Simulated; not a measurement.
# ZrNH₄Cl₂F: molecular dynamics (part 1 of 3)

The run: molecular dynamics of ZrNH₄Cl₂F. Method and program: RHF/def2-SVP.

It belongs to a series of runs on one base structure; here: dynamics from the highest image of the converged band. Figures and captions count atoms from 1; the log counts them from 0 in places.

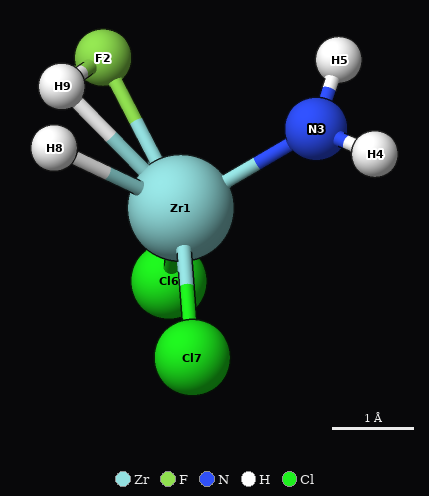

Fig. 1: The structure as given in the input (ball-and-stick view, seen at a tilt; atoms are numbered from 1 in the order of the input). Sticks mark near contacts.

### Input
```yaml
crystal:
  periodic: [false, false, false]
  atoms:
    - { symbol: Zr, position_ang: [-0.328098, 0.029665, -0.311703] }
    - { symbol: F, position_ang: [-0.293747, 1.051907, 1.63759] }
    - { symbol: "N", position_ang: [1.656035, -0.173309, -0.268515] }
    - { symbol: H, position_ang: [2.191506, -0.846799, -0.790617] }
    - { symbol: H, position_ang: [2.280441, 0.43909, 0.2312] }
    - { symbol: Cl, position_ang: [-1.138371, 1.992061, -1.404945] }
    - { symbol: Cl, position_ang: [-0.981982, -1.799122, -1.682799] }
    - { symbol: H, position_ang: [-1.207609, -0.80322, 1.305321] }
    - { symbol: H, position_ang: [-0.823774, 0.109726, 1.761069] }
basis:
  gaussian: { orbitals: def2-SVP }
hamiltonian:
  xc: hf
md:
  timestep: 0.5
  n_steps: 200
  ensemble: nve
  temperature: 300.0
  initial_velocities: maxwell_boltzmann
  seed: 3377
```

Run on 2 threads of Arm Neoverse V1, 24 GiB of memory available, shared host.

Run as:
```bash
dft run input.yaml --threads 2 --pin off --max-ram 3072MiB --backend cpu --events-out ev --progress --plain --runs-dir out
```

### Log
```
Engine: dft, aarch64-unknown-linux-gnu
Functional definition: HF
  exchange = exact_x
  correlation = 0
1213 factors; integrals over basis functions are off by at most 2.9e-4 eV
mean field evaluation 1: about -30513.0612 eV, gradient 4.6e1 eV
mean field evaluation 2: about -30513.1644 eV, gradient 4.6e1 eV
mean field evaluation 4: about -30518.1430 eV, gradient 2.9e0 eV
mean field evaluation 8: about -30518.1943 eV, gradient 2.5e-1 eV
mean field -30518.19467372 eV, -1121.5229682839 hartree, gradient 7.6e-5 eV, S^2 0.000000; 0 other end points of the search recorded, 0 dependent functions left out
the calculation of the forces begins
reference -30518.19467372 eV, -1121.5229682839 hartree; 33, 33 occupied and 82, 82 virtual orbitals, 1213 factors
md step     0: t =     0.00 fs  T =   300.0 K  F+E_penalty+E_count = -30518.19467372 eV  E_kin = 0.271446 eV  conserved = -30517.92322772 eV  (39 SCF iters)
these checks for a lower state are left out or cut short: starts, cluster_reference, orbital_swaps, neighbouring_geometries, increment
1213 factors; integrals over basis functions are off by at most 2.9e-4 eV
mean field evaluation 16: about -30518.1864 eV, gradient 8.2e-1 eV
mean field -30518.18810983 eV, -1121.5227270656 hartree, gradient 2.3e-5 eV, S^2 0.000000; 0 other end points of the search recorded, 0 dependent functions left out
the calculation of the forces begins
reference -30518.18810983 eV, -1121.5227270656 hartree; 33, 33 occupied and 82, 82 virtual orbitals, 1213 factors
md step     1: t =     0.50 fs  T =   293.0 K  F+E_penalty+E_count = -30518.18810983 eV  E_kin = 0.265111 eV  conserved = -30517.92299879 eV  (40 SCF iters)
[... from here on the SCF iterations and repeated set-up lines of each step are left out, up to the last step ...]
md step     2: t =     1.00 fs  T =   275.1 K  F+E_penalty+E_count = -30518.17145855 eV  E_kin = 0.248957 eV  conserved = -30517.92250174 eV  (40 SCF iters)
md step     3: t =     1.50 fs  T =   254.6 K  F+E_penalty+E_count = -30518.15236369 eV  E_kin = 0.230387 eV  conserved = -30517.92197665 eV  (40 SCF iters)
md step     4: t =     2.00 fs  T =   240.2 K  F+E_penalty+E_count = -30518.13900742 eV  E_kin = 0.217370 eV  conserved = -30517.92163765 eV  (28 SCF iters)
md step     5: t =     2.50 fs  T =   237.8 K  F+E_penalty+E_count = -30518.13672536 eV  E_kin = 0.215126 eV  conserved = -30517.92159973 eV  (29 SCF iters)
md step     6: t =     3.00 fs  T =   247.9 K  F+E_penalty+E_count = -30518.14615623 eV  E_kin = 0.224305 eV  conserved = -30517.92185149 eV  (29 SCF iters)
md step     7: t =     3.50 fs  T =   266.5 K  F+E_penalty+E_count = -30518.16338573 eV  E_kin = 0.241109 eV  conserved = -30517.92227693 eV  (40 SCF iters)
md step     8: t =     4.00 fs  T =   286.3 K  F+E_penalty+E_count = -30518.18177644 eV  E_kin = 0.259073 eV  conserved = -30517.92270320 eV  (40 SCF iters)
md step     9: t =     4.50 fs  T =   300.4 K  F+E_penalty+E_count = -30518.19475350 eV  E_kin = 0.271810 eV  conserved = -30517.92294319 eV  (40 SCF iters)
md step    10: t =     5.00 fs  T =   305.0 K  F+E_penalty+E_count = -30518.19880274 eV  E_kin = 0.275959 eV  conserved = -30517.92284408 eV  (40 SCF iters)
md step    11: t =     5.50 fs  T =   302.2 K  F+E_penalty+E_count = -30518.19581239 eV  E_kin = 0.273440 eV  conserved = -30517.92237245 eV  (41 SCF iters)
md step    12: t =     6.00 fs  T =   300.3 K  F+E_penalty+E_count = -30518.19340569 eV  E_kin = 0.271691 eV  conserved = -30517.92171482 eV  (40 SCF iters)
md step    13: t =     6.50 fs  T =   310.2 K  F+E_penalty+E_count = -30518.20192133 eV  E_kin = 0.280667 eV  conserved = -30517.92125426 eV  (41 SCF iters)
md step    14: t =     7.00 fs  T =   339.6 K  F+E_penalty+E_count = -30518.22861174 eV  E_kin = 0.307280 eV  conserved = -30517.92133183 eV  (41 SCF iters)
md step    15: t =     7.50 fs  T =   387.6 K  F+E_penalty+E_count = -30518.27264628 eV  E_kin = 0.350687 eV  conserved = -30517.92195951 eV  (41 SCF iters)
md step    16: t =     8.00 fs  T =   444.5 K  F+E_penalty+E_count = -30518.32501311 eV  E_kin = 0.402220 eV  conserved = -30517.92279339 eV  (41 SCF iters)
md step    17: t =     8.50 fs  T =   497.7 K  F+E_penalty+E_count = -30518.37369248 eV  E_kin = 0.450307 eV  conserved = -30517.92338597 eV  (41 SCF iters)
md step    18: t =     9.00 fs  T =   538.3 K  F+E_penalty+E_count = -30518.41046673 eV  E_kin = 0.487027 eV  conserved = -30517.92343999 eV  (40 SCF iters)
md step    19: t =     9.50 fs  T =   566.5 K  F+E_penalty+E_count = -30518.43547285 eV  E_kin = 0.512555 eV  conserved = -30517.92291767 eV  (41 SCF iters)
md step    20: t =    10.00 fs  T =   591.8 K  F+E_penalty+E_count = -30518.45759526 eV  E_kin = 0.535516 eV  conserved = -30517.92207915 eV  (39 SCF iters)
md step    21: t =    10.50 fs  T =   628.6 K  F+E_penalty+E_count = -30518.49017047 eV  E_kin = 0.568738 eV  conserved = -30517.92143215 eV  (41 SCF iters)
md step    22: t =    11.00 fs  T =   687.2 K  F+E_penalty+E_count = -30518.54318518 eV  E_kin = 0.621749 eV  conserved = -30517.92143574 eV  (41 SCF iters)
md step    23: t =    11.50 fs  T =   767.4 K  F+E_penalty+E_count = -30518.61649455 eV  E_kin = 0.694374 eV  conserved = -30517.92212074 eV  (41 SCF iters)
md step    24: t =    12.00 fs  T =   858.0 K  F+E_penalty+E_count = -30518.69943889 eV  E_kin = 0.776371 eV  conserved = -30517.92306776 eV  (40 SCF iters)
md step    25: t =    12.50 fs  T =   943.1 K  F+E_penalty+E_count = -30518.77711079 eV  E_kin = 0.853328 eV  conserved = -30517.92378252 eV  (41 SCF iters)
md step    26: t =    13.00 fs  T =  1010.2 K  F+E_penalty+E_count = -30518.83800302 eV  E_kin = 0.914009 eV  conserved = -30517.92399419 eV  (41 SCF iters)
md step    27: t =    13.50 fs  T =  1055.3 K  F+E_penalty+E_count = -30518.87850531 eV  E_kin = 0.954837 eV  conserved = -30517.92366877 eV  (41 SCF iters)
md step    28: t =    14.00 fs  T =  1083.9 K  F+E_penalty+E_count = -30518.90364362 eV  E_kin = 0.980711 eV  conserved = -30517.92293215 eV  (42 SCF iters)
md step    29: t =    14.50 fs  T =  1108.4 K  F+E_penalty+E_count = -30518.92497644 eV  E_kin = 1.002899 eV  conserved = -30517.92207716 eV  (41 SCF iters)
md step    30: t =    15.00 fs  T =  1143.0 K  F+E_penalty+E_count = -30518.95575432 eV  E_kin = 1.034199 eV  conserved = -30517.92155521 eV  (41 SCF iters)
md step    31: t =    15.50 fs  T =  1196.0 K  F+E_penalty+E_count = -30519.00388932 eV  E_kin = 1.082127 eV  conserved = -30517.92176227 eV  (41 SCF iters)
md step    32: t =    16.00 fs  T =  1263.7 K  F+E_penalty+E_count = -30519.06613723 eV  E_kin = 1.143454 eV  conserved = -30517.92268286 eV  (41 SCF iters)
md step    33: t =    16.50 fs  T =  1331.6 K  F+E_penalty+E_count = -30519.12863172 eV  E_kin = 1.204879 eV  conserved = -30517.92375305 eV  (41 SCF iters)
md step    34: t =    17.00 fs  T =  1382.9 K  F+E_penalty+E_count = -30519.17550322 eV  E_kin = 1.251310 eV  conserved = -30517.92419283 eV  (42 SCF iters)
md step    35: t =    17.50 fs  T =  1411.1 K  F+E_penalty+E_count = -30519.20044193 eV  E_kin = 1.276801 eV  conserved = -30517.92364075 eV  (42 SCF iters)
md step    36: t =    18.00 fs  T =  1424.8 K  F+E_penalty+E_count = -30519.21178333 eV  E_kin = 1.289209 eV  conserved = -30517.92257416 eV  (42 SCF iters)
md step    37: t =    18.50 fs  T =  1440.5 K  F+E_penalty+E_count = -30519.22530556 eV  E_kin = 1.303383 eV  conserved = -30517.92192302 eV  (42 SCF iters)
md step    38: t =    19.00 fs  T =  1468.5 K  F+E_penalty+E_count = -30519.25076919 eV  E_kin = 1.328695 eV  conserved = -30517.92207433 eV  (41 SCF iters)
md step    39: t =    19.50 fs  T =  1507.0 K  F+E_penalty+E_count = -30519.28611821 eV  E_kin = 1.363531 eV  conserved = -30517.92258696 eV  (39 SCF iters)
md step    40: t =    20.00 fs  T =  1547.9 K  F+E_penalty+E_count = -30519.32345461 eV  E_kin = 1.400531 eV  conserved = -30517.92292397 eV  (41 SCF iters)
md step    41: t =    20.50 fs  T =  1584.9 K  F+E_penalty+E_count = -30519.35701142 eV  E_kin = 1.434032 eV  conserved = -30517.92297928 eV  (41 SCF iters)
md step    42: t =    21.00 fs  T =  1616.2 K  F+E_penalty+E_count = -30519.38529640 eV  E_kin = 1.462378 eV  conserved = -30517.92291836 eV  (41 SCF iters)
md step    43: t =    21.50 fs  T =  1642.4 K  F+E_penalty+E_count = -30519.40897119 eV  E_kin = 1.486094 eV  conserved = -30517.92287726 eV  (41 SCF iters)
md step    44: t =    22.00 fs  T =  1664.3 K  F+E_penalty+E_count = -30519.42878362 eV  E_kin = 1.505921 eV  conserved = -30517.92286249 eV  (41 SCF iters)
md step    45: t =    22.50 fs  T =  1682.6 K  F+E_penalty+E_count = -30519.44527221 eV  E_kin = 1.522454 eV  conserved = -30517.92281824 eV  (41 SCF iters)
md step    46: t =    23.00 fs  T =  1698.3 K  F+E_penalty+E_count = -30519.45940943 eV  E_kin = 1.536672 eV  conserved = -30517.92273769 eV  (41 SCF iters)
md step    47: t =    23.50 fs  T =  1713.0 K  F+E_penalty+E_count = -30519.47261423 eV  E_kin = 1.549915 eV  conserved = -30517.92269917 eV  (41 SCF iters)
md step    48: t =    24.00 fs  T =  1727.4 K  F+E_penalty+E_count = -30519.48572296 eV  E_kin = 1.562984 eV  conserved = -30517.92273889 eV  (40 SCF iters)
md step    49: t =    24.50 fs  T =  1741.7 K  F+E_penalty+E_count = -30519.49864835 eV  E_kin = 1.575919 eV  conserved = -30517.92272962 eV  (41 SCF iters)
md step    50: t =    25.00 fs  T =  1756.7 K  F+E_penalty+E_count = -30519.51206583 eV  E_kin = 1.589478 eV  conserved = -30517.92258774 eV  (42 SCF iters)
md step    51: t =    25.50 fs  T =  1774.4 K  F+E_penalty+E_count = -30519.52808622 eV  E_kin = 1.605492 eV  conserved = -30517.92259415 eV  (42 SCF iters)
md step    52: t =    26.00 fs  T =  1793.8 K  F+E_penalty+E_count = -30519.54610943 eV  E_kin = 1.623039 eV  conserved = -30517.92307067 eV  (42 SCF iters)
md step    53: t =    26.50 fs  T =  1807.0 K  F+E_penalty+E_count = -30519.55869815 eV  E_kin = 1.634968 eV  conserved = -30517.92373012 eV  (42 SCF iters)
md step    54: t =    27.00 fs  T =  1803.7 K  F+E_penalty+E_count = -30519.55591409 eV  E_kin = 1.631995 eV  conserved = -30517.92391924 eV  (42 SCF iters)
md step    55: t =    27.50 fs  T =  1780.8 K  F+E_penalty+E_count = -30519.53471881 eV  E_kin = 1.611294 eV  conserved = -30517.92342448 eV  (42 SCF iters)
md step    56: t =    28.00 fs  T =  1746.0 K  F+E_penalty+E_count = -30519.50243163 eV  E_kin = 1.579838 eV  conserved = -30517.92259395 eV  (42 SCF iters)
md step    57: t =    28.50 fs  T =  1712.7 K  F+E_penalty+E_count = -30519.47162811 eV  E_kin = 1.549667 eV  conserved = -30517.92196083 eV  (42 SCF iters)
md step    58: t =    29.00 fs  T =  1691.3 K  F+E_penalty+E_count = -30519.45212857 eV  E_kin = 1.530278 eV  conserved = -30517.92185076 eV  (46 SCF iters)
md step    59: t =    29.50 fs  T =  1683.7 K  F+E_penalty+E_count = -30519.44577892 eV  E_kin = 1.523479 eV  conserved = -30517.92229968 eV  (42 SCF iters)
md step    60: t =    30.00 fs  T =  1682.7 K  F+E_penalty+E_count = -30519.44568743 eV  E_kin = 1.522569 eV  conserved = -30517.92311826 eV  (42 SCF iters)
md step    61: t =    30.50 fs  T =  1674.6 K  F+E_penalty+E_count = -30519.43919903 eV  E_kin = 1.515239 eV  conserved = -30517.92396025 eV  (41 SCF iters)
md step    62: t =    31.00 fs  T =  1645.8 K  F+E_penalty+E_count = -30519.41352552 eV  E_kin = 1.489153 eV  conserved = -30517.92437262 eV  (40 SCF iters)
md step    63: t =    31.50 fs  T =  1590.3 K  F+E_penalty+E_count = -30519.36291528 eV  E_kin = 1.438966 eV  conserved = -30517.92394954 eV  (40 SCF iters)
md step    64: t =    32.00 fs  T =  1516.2 K  F+E_penalty+E_count = -30519.29461862 eV  E_kin = 1.371923 eV  conserved = -30517.92269538 eV  (41 SCF iters)
md step    65: t =    32.50 fs  T =  1444.3 K  F+E_penalty+E_count = -30519.22815205 eV  E_kin = 1.306798 eV  conserved = -30517.92135417 eV  (42 SCF iters)
md step    66: t =    33.00 fs  T =  1395.5 K  F+E_penalty+E_count = -30519.18372527 eV  E_kin = 1.262703 eV  conserved = -30517.92102259 eV  (42 SCF iters)
md step    67: t =    33.50 fs  T =  1375.2 K  F+E_penalty+E_count = -30519.16629525 eV  E_kin = 1.244287 eV  conserved = -30517.92200830 eV  (42 SCF iters)
md step    68: t =    34.00 fs  T =  1368.1 K  F+E_penalty+E_count = -30519.16127622 eV  E_kin = 1.237870 eV  conserved = -30517.92340590 eV  (42 SCF iters)
md step    69: t =    34.50 fs  T =  1352.1 K  F+E_penalty+E_count = -30519.14753913 eV  E_kin = 1.223433 eV  conserved = -30517.92410593 eV  (41 SCF iters)
md step    70: t =    35.00 fs  T =  1315.3 K  F+E_penalty+E_count = -30519.11390322 eV  E_kin = 1.190139 eV  conserved = -30517.92376435 eV  (41 SCF iters)
md step    71: t =    35.50 fs  T =  1262.4 K  F+E_penalty+E_count = -30519.06498603 eV  E_kin = 1.142236 eV  conserved = -30517.92274961 eV  (41 SCF iters)
md step    72: t =    36.00 fs  T =  1209.6 K  F+E_penalty+E_count = -30519.01612290 eV  E_kin = 1.094468 eV  conserved = -30517.92165530 eV  (41 SCF iters)
md step    73: t =    36.50 fs  T =  1175.1 K  F+E_penalty+E_count = -30518.98423583 eV  E_kin = 1.063259 eV  conserved = -30517.92097647 eV  (41 SCF iters)
md step    74: t =    37.00 fs  T =  1170.3 K  F+E_penalty+E_count = -30518.97990544 eV  E_kin = 1.058920 eV  conserved = -30517.92098563 eV  (41 SCF iters)
md step    75: t =    37.50 fs  T =  1195.0 K  F+E_penalty+E_count = -30519.00297181 eV  E_kin = 1.081294 eV  conserved = -30517.92167819 eV  (41 SCF iters)
md step    76: t =    38.00 fs  T =  1237.7 K  F+E_penalty+E_count = -30519.04266941 eV  E_kin = 1.119919 eV  conserved = -30517.92275082 eV  (41 SCF iters)
md step    77: t =    38.50 fs  T =  1280.8 K  F+E_penalty+E_count = -30519.08255703 eV  E_kin = 1.158901 eV  conserved = -30517.92365620 eV  (41 SCF iters)
md step    78: t =    39.00 fs  T =  1310.0 K  F+E_penalty+E_count = -30519.10912024 eV  E_kin = 1.185291 eV  conserved = -30517.92382962 eV  (41 SCF iters)
md step    79: t =    39.50 fs  T =  1323.0 K  F+E_penalty+E_count = -30519.12021139 eV  E_kin = 1.197083 eV  conserved = -30517.92312869 eV  (41 SCF iters)
md step    80: t =    40.00 fs  T =  1331.3 K  F+E_penalty+E_count = -30519.12671534 eV  E_kin = 1.204575 eV  conserved = -30517.92214001 eV  (41 SCF iters)
md step    81: t =    40.50 fs  T =  1350.5 K  F+E_penalty+E_count = -30519.14364307 eV  E_kin = 1.221936 eV  conserved = -30517.92170728 eV  (46 SCF iters)
md step    82: t =    41.00 fs  T =  1387.9 K  F+E_penalty+E_count = -30519.17782848 eV  E_kin = 1.255787 eV  conserved = -30517.92204125 eV  (41 SCF iters)
md step    83: t =    41.50 fs  T =  1438.8 K  F+E_penalty+E_count = -30519.22452226 eV  E_kin = 1.301835 eV  conserved = -30517.92268759 eV  (42 SCF iters)
md step    84: t =    42.00 fs  T =  1492.5 K  F+E_penalty+E_count = -30519.27367274 eV  E_kin = 1.350467 eV  conserved = -30517.92320621 eV  (42 SCF iters)
md step    85: t =    42.50 fs  T =  1539.9 K  F+E_penalty+E_count = -30519.31675600 eV  E_kin = 1.393312 eV  conserved = -30517.92344399 eV  (42 SCF iters)
md step    86: t =    43.00 fs  T =  1576.2 K  F+E_penalty+E_count = -30519.34958972 eV  E_kin = 1.426190 eV  conserved = -30517.92339988 eV  (42 SCF iters)
md step    87: t =    43.50 fs  T =  1601.8 K  F+E_penalty+E_count = -30519.37249549 eV  E_kin = 1.449350 eV  conserved = -30517.92314521 eV  (42 SCF iters)
md step    88: t =    44.00 fs  T =  1620.5 K  F+E_penalty+E_count = -30519.38909676 eV  E_kin = 1.466268 eV  conserved = -30517.92282899 eV  (41 SCF iters)
md step    89: t =    44.50 fs  T =  1637.1 K  F+E_penalty+E_count = -30519.40393881 eV  E_kin = 1.481297 eV  conserved = -30517.92264191 eV  (42 SCF iters)
md step    90: t =    45.00 fs  T =  1654.3 K  F+E_penalty+E_count = -30519.41959544 eV  E_kin = 1.496885 eV  conserved = -30517.92271083 eV  (42 SCF iters)
md step    91: t =    45.50 fs  T =  1671.0 K  F+E_penalty+E_count = -30519.43488924 eV  E_kin = 1.511922 eV  conserved = -30517.92296761 eV  (42 SCF iters)
md step    92: t =    46.00 fs  T =  1683.2 K  F+E_penalty+E_count = -30519.44611511 eV  E_kin = 1.523000 eV  conserved = -30517.92311545 eV  (42 SCF iters)
md step    93: t =    46.50 fs  T =  1689.4 K  F+E_penalty+E_count = -30519.45145711 eV  E_kin = 1.528582 eV  conserved = -30517.92287541 eV  (42 SCF iters)
md step    94: t =    47.00 fs  T =  1693.4 K  F+E_penalty+E_count = -30519.45468127 eV  E_kin = 1.532247 eV  conserved = -30517.92243424 eV  (42 SCF iters)
md step    95: t =    47.50 fs  T =  1701.5 K  F+E_penalty+E_count = -30519.46199767 eV  E_kin = 1.539567 eV  conserved = -30517.92243030 eV  (42 SCF iters)
md step    96: t =    48.00 fs  T =  1713.0 K  F+E_penalty+E_count = -30519.47305896 eV  E_kin = 1.549943 eV  conserved = -30517.92311606 eV  (42 SCF iters)
md step    97: t =    48.50 fs  T =  1717.3 K  F+E_penalty+E_count = -30519.47772948 eV  E_kin = 1.553873 eV  conserved = -30517.92385633 eV  (42 SCF iters)
md step    98: t =    49.00 fs  T =  1703.4 K  F+E_penalty+E_count = -30519.46514752 eV  E_kin = 1.541280 eV  conserved = -30517.92386765 eV  (42 SCF iters)
md step    99: t =    49.50 fs  T =  1670.9 K  F+E_penalty+E_count = -30519.43498656 eV  E_kin = 1.511890 eV  conserved = -30517.92309703 eV  (42 SCF iters)
md step   100: t =    50.00 fs  T =  1631.9 K  F+E_penalty+E_count = -30519.39867189 eV  E_kin = 1.476552 eV  conserved = -30517.92211956 eV  (42 SCF iters)
md step   101: t =    50.50 fs  T =  1601.8 K  F+E_penalty+E_count = -30519.37095724 eV  E_kin = 1.449373 eV  conserved = -30517.92158405 eV  (31 SCF iters)
md step   102: t =    51.00 fs  T =  1589.6 K  F+E_penalty+E_count = -30519.36008981 eV  E_kin = 1.438332 eV  conserved = -30517.92175773 eV  (31 SCF iters)
md step   103: t =    51.50 fs  T =  1592.6 K  F+E_penalty+E_count = -30519.36349266 eV  E_kin = 1.441030 eV  conserved = -30517.92246300 eV  (44 SCF iters)
md step   104: t =    52.00 fs  T =  1599.1 K  F+E_penalty+E_count = -30519.37021912 eV  E_kin = 1.446920 eV  conserved = -30517.92329955 eV  (47 SCF iters)
md step   105: t =    52.50 fs  T =  1595.1 K  F+E_penalty+E_count = -30519.36711669 eV  E_kin = 1.443247 eV  conserved = -30517.92386949 eV  (42 SCF iters)
md step   106: t =    53.00 fs  T =  1570.9 K  F+E_penalty+E_count = -30519.34527562 eV  E_kin = 1.421415 eV  conserved = -30517.92386016 eV  (42 SCF iters)
```

Cost: the run behind this (9 atoms in its input) took 6.6 min of wall time on 2 threads of Arm Neoverse V1. The machine was shared with other jobs. The program was a development build.
